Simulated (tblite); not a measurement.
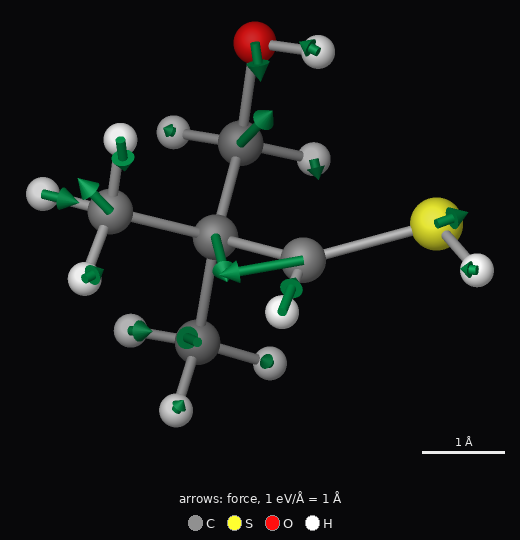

Starting geometry of C$_{5}$H$_{11}$OS (multiplicity 2) with the computed forces as green arrows. The picture is a ball-and-stick view, seen at a tilt.

The calculation used GFN2-xTB geometry optimisation, gas phase (tblite). 

### Is this structure relaxed? If not, where do the atoms go?

It isn't relaxed: the largest force vector, on a C atom, is 1.07 eV/Å. The final displacements have little in common with the starting forces (cosine between the two patterns 0.15). The energy falls by 13.5 kJ/mol in 80 geometry steps. The S atom moves most after the best rigid fit: 0.45 Å. By element the largest moves are S 0.45 Å, H 0.25 Å, C 0.11 Å, O 0.06 Å. Some distances before and after: C–C 1.525 → 1.491 Å, C–O 1.425 → 1.403 Å, C–H 1.097 → 1.075 Å, C–S 1.713 → 1.734 Å. Bond angles that change, for instance: C–C–C 115.1° → 110.0°, C–C–S 124.6° → 120.3°, C–S–H 99.6° → 96.3°.

Run time: the GFN2-xTB geometry optimisation behind this (18 atoms in its input) took 0.44 s (wall time) on one thread of Arm Neoverse V2, with a peak memory of 0.18 GiB. The host was shared, so the time is rough.
